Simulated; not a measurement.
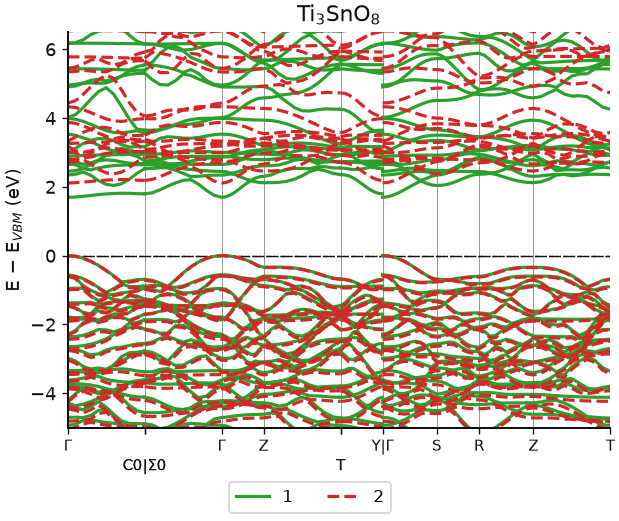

Band structures of Ti₃SnO₈, space group Cmmm (No. 65), 12 atoms in the cell, by two methods on the same cell. Each is counted from its own valence-band top.

Which curve is which? The methods: r2SCAN, PBE.

Answer. 1 is PBE; 2 is r2SCAN. PBE gives a gap of 1.69 eV along the path and r2SCAN gives a gap of 2.11 eV along the path.

Settings. PBE: DFT PBE, scalar-relativistic, plane waves, PAW, no spin polarisation, 6×6×6 k mesh, 420 eV cutoff, Gaussian smearing of 0.02 eV. r2SCAN: DFT r2SCAN, scalar-relativistic, plane waves, PAW, no spin polarisation, 6×6×6 k mesh, 500 eV cutoff, Gaussian smearing of 0.02 eV.

The structure is an invented one, so it need not be a known or stable phase.

Wall times with 12 atoms in the input: PBE single point, 47 s; r2SCAN single point, 80 s. They ran on 4 threads of Arm Neoverse V1. The times give a sense of scale, and aren't a controlled comparison. The hosts were shared, and the program was a development build.
